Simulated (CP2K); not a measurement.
# Chloroketene: bond lengths and angles

Chloroketene (C₂HClO), its geometry optimised with PBE in CP2K. Hydrogen atoms carry no label.

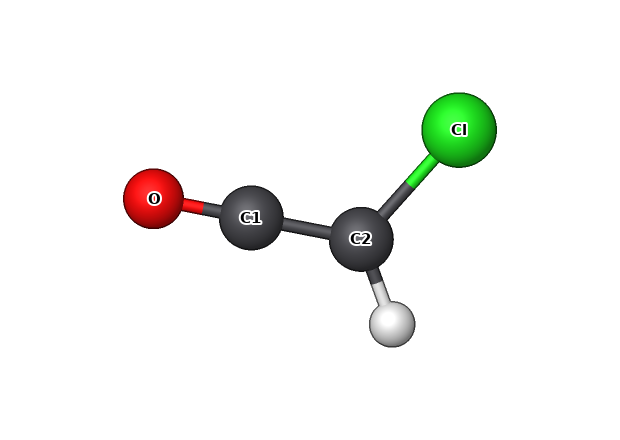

All atoms other than hydrogen lie in one plane, to within 0.01 Å. Among the bonds without hydrogen the shortest is an O–C bond with 1.177 Å, the longest a C–Cl bond with 1.737 Å.

| bond | length (Å) |
| --- | --- |
| O–C1 | 1.177 |
| C1–C2 | 1.323 |
| C2–Cl | 1.737 |

| angle | degrees |
| --- | --- |
| O–C1–C2 | 179.9 |
| C1–C2–Cl | 119.8 |

The run (CP2K, relaxation, PBE, C2HClO, 5 atoms, basis TZV2P-MOLOPT) took 1.9 min on 2 threads of Arm Neoverse V1, shared host.
